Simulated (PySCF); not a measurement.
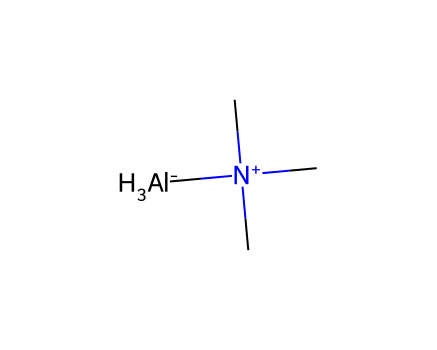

Skeletal drawing of a molecule.

> Transcribe the drawing into SMILES.

C[N+](C)(C)[AlH3-]

> Give the formula, hydrogens included.

C3H12AlN.

> An optimisation with GFN2-xTB gave a structure of which point group?

C3v.

The parts below concern this one geometry. Atoms keep their numbers from picture to picture. The geometry was computed by an optimisation with GFN2-xTB. No frequency run is at hand to confirm it as a minimum.

### Electronic properties

No frequency run is at hand to confirm it as a minimum. Level of theory: PBE0/pcSseg-1, gas phase (PySCF 2.14.0).

Computed properties:

- dipole moment: 5.00 D
- HOMO energy (Kohn–Sham orbital): −7.42 eV
- LUMO energy (Kohn–Sham orbital): 0.54 eV
- HOMO–LUMO gap: 7.96 eV

### Quadrupole coupling

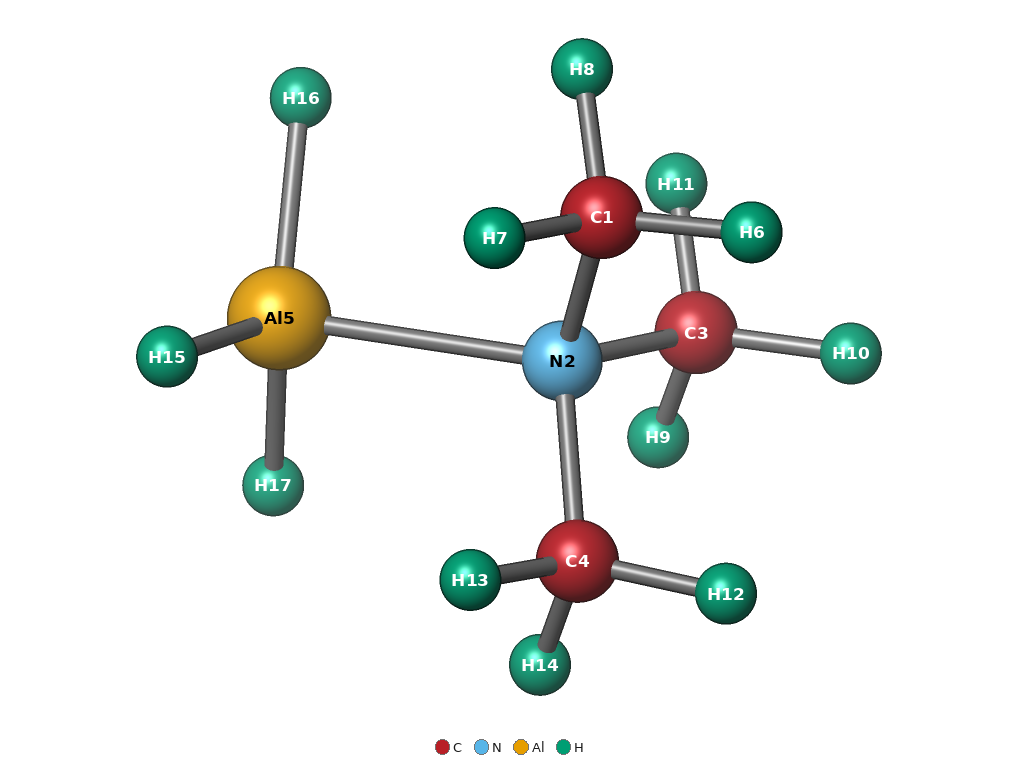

No frequency run is at hand to confirm it as a minimum. Electric field gradients from the ground-state density, PBE0/pcSseg-1 (PySCF 2.14.0), non-relativistic apart from any core potentials.

Give the largest field-gradient component, the quadrupole coupling constant and the asymmetry for 14N at N2 (Q = 20.44 mb), 27Al at Al5 (Q = 146.6 mb), 2H at H6 (Q = 2.86 mb), 2H at H7 (Q = 2.86 mb).

```tsv
atom	V_zz (a.u.)	e²qQ/h (MHz)	η
N2	−0.842	−4.04	0.00
Al5	0.866	29.8	0.00
H6	0.295	0.199	0.07
H7	0.299	0.201	0.07
```

### Bond orders

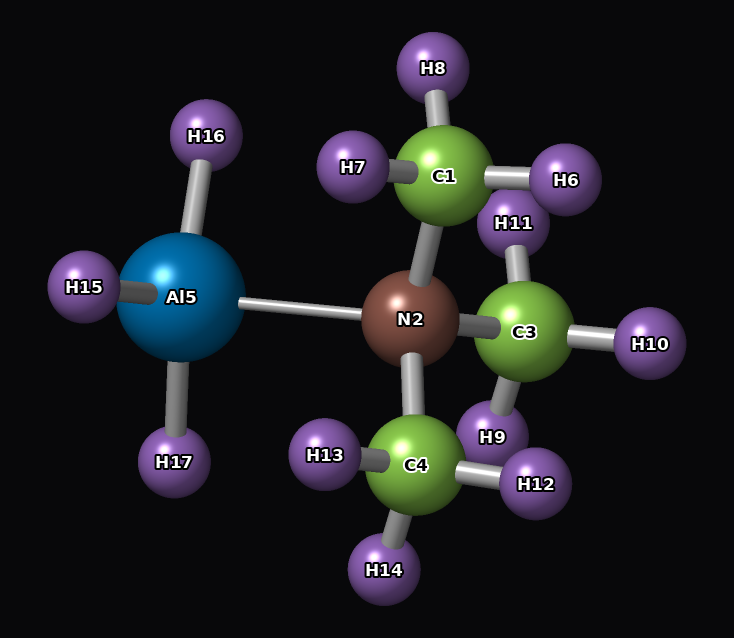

The thickness of each stick grows with its Mayer bond order. No frequency run is at hand to confirm it as a minimum. Method: PBE0/pcSseg-1 (PySCF 2.14.0).

> Which bond has the lowest Mayer bond order?

N2–Al5, 0.36, at 2.047 Å.

List the Mayer bond orders of C1–N2, N2–Al5, C1–H6, C1–H7, Al5–H15 (one bond of each equivalent set).

```tsv
bond	Mayer order	length (Å)
C1–N2	0.90	1.453
N2–Al5	0.36	2.047
C1–H6	0.96	1.095
C1–H7	0.95	1.090
Al5–H15	0.87	1.574
```

The geometry is semi-empirical. Around Al such bond lengths and angles can be off by a tenth of an ångström or more and by several degrees, and values that hang on the shape move with them.

Timing: the PBE0/pcSseg-1 NMR shielding run behind this (17 atoms in its input) needed 16 s on one thread (processor not recorded).
